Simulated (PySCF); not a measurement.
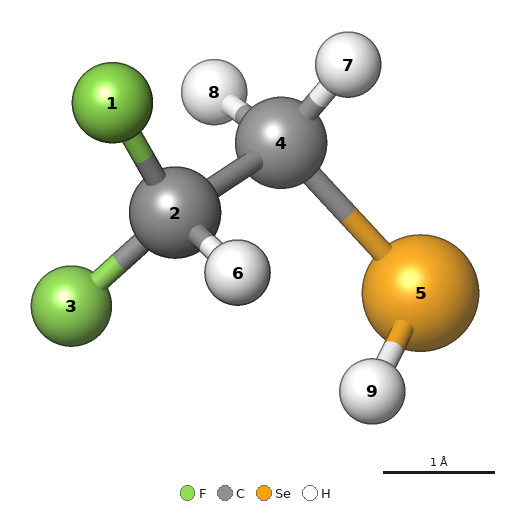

The view is orthographic, and the bar gives the scale. Geometry: a frame of a GFN2-xTB molecular-dynamics simulation, not a minimum.

Write Cartesian coordinates in Å in the frame of the picture: x to the right, y up, z towards the viewer, origin at the mean of the atomic positions.

```xyz
9
C2H4F2Se
F   -1.23   0.96   1.24
C   -0.66  -0.04   0.59
F   -1.60  -0.88   0.11
C    0.30   0.59  -0.54
Se   1.56  -0.76  -1.18
H   -0.10  -0.58   1.38
H    0.90   1.30  -0.07
H   -0.31   1.05  -1.41
H    1.12  -1.65  -0.12
```

Timing: the PBE0/pcSseg-1 NMR shielding run behind this (9 atoms in its input) took 24 s on one thread (processor not recorded).
